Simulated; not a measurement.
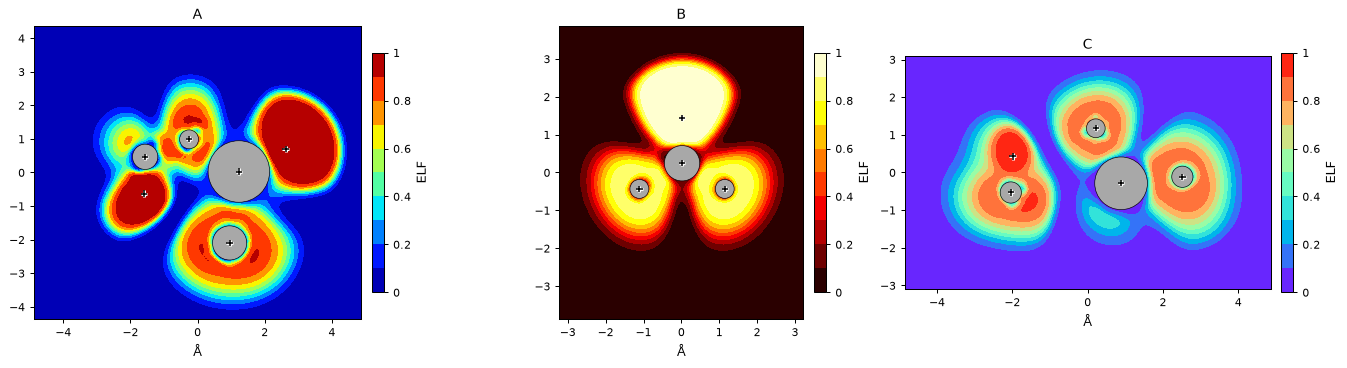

The electron localisation function of 3 systems, each on a plane through atoms (crosses mark nuclei in the plane; grey discs cover the cores).

Computed with an electronic-structure code, RKS PBE0-D4/def2-TZVPP.

System 1: BF2H···SiH4, the plane of atoms F3, B1 and H6. The product side of a reaction path; geometry: PBE0-D4/def2-TZVP.

```yaml
atoms:
  - { symbol: B, position_ang: [-0.9807, -1.8038, 0.3158] }
  - { symbol: Si, position_ang: [0.8079, 1.4342, -0.2435] }
  - { symbol: F, position_ang: [-1.1866, -1.7399, -0.9807] }
  - { symbol: F, position_ang: [-1.7289, -1.0567, 1.0967] }
  - { symbol: H, position_ang: [1.0345, 0.0458, 0.2416] }
  - { symbol: H, position_ang: [-0.1571, -2.5339, 0.7710] }
  - { symbol: H, position_ang: [-0.6015, 1.5721, -0.6839] }
  - { symbol: H, position_ang: [1.0890, 2.3815, 0.8634] }
  - { symbol: H, position_ang: [1.7234, 1.7007, -1.3804] }
```

System 2: FH3OSi···H2O, the plane of atoms O5, Si1 and F7. The product side of a reaction path; geometry: PBE0-D4/def2-TZVP.

```yaml
atoms:
  - { symbol: Si, position_ang: [-0.4735, -0.0767, -0.5984] }
  - { symbol: O, position_ang: [1.0750, -0.2549, 1.8956] }
  - { symbol: H, position_ang: [0.1411, -1.4181, -0.5466] }
  - { symbol: H, position_ang: [-1.3989, 0.2582, 0.4957] }
  - { symbol: O, position_ang: [-1.3572, 0.1011, -1.9640] }
  - { symbol: H, position_ang: [1.5954, 0.4329, 1.4706] }
  - { symbol: F, position_ang: [0.7268, 0.9929, -0.6208] }
  - { symbol: H, position_ang: [0.6762, 0.1651, 2.6612] }
  - { symbol: H, position_ang: [-0.9851, -0.2007, -2.7933] }
```

System 3: CH4ClGaO, the plane of atoms Cl2, Ga1 and H6. The reactant side of a reaction path; geometry: PBE0-D4/def2-TZVP.

```yaml
atoms:
  - { symbol: Ga, position_ang: [-0.7040, -1.1576, 0.8162] }
  - { symbol: Cl, position_ang: [1.2685, -1.9004, 1.2118] }
  - { symbol: O, position_ang: [-0.7810, 0.3079, -0.1648] }
  - { symbol: C, position_ang: [0.3281, 0.9983, -0.6894] }
  - { symbol: H, position_ang: [1.2851, 0.5344, -0.4261] }
  - { symbol: H, position_ang: [-1.9787, -1.8430, 1.3458] }
  - { symbol: H, position_ang: [0.3293, 2.0261, -0.3127] }
  - { symbol: H, position_ang: [0.2526, 1.0344, -1.7808] }
```

Which map belongs to which system?

Answer. Panel A is system 3, CH4ClGaO: the plane holds Ga, Cl, O, C and H. C–O (1.41 Å): the ELF peaks at about 0.85 between the atoms, as expected for a shared but strongly polarised pair. Panel B is system 1, BF2H···SiH4: the plane holds B, F and H. B–F (1.31 Å): the ELF peaks at about 0.85 between the atoms, as expected for a shared but strongly polarised pair. Panel C is system 2, FH3OSi···H2O: the plane holds Si, O, H and F. Si1···O2 (2.94 Å): the ELF dips to about 0.05 between them.

Run times: 3 timed runs behind this (PBE0-D4/def2-TZVPP; inputs of 8 to 9 atoms) needed 2.4 to 5.5 s of wall time each, on 4 threads of Arm Neoverse V1. Launch command: `dft run in.yaml --threads 4 --pin off --events-out ev --progress --plain --max-ram 9574MiB`. The hosts were shared, so the times are rough. The program was a development build.
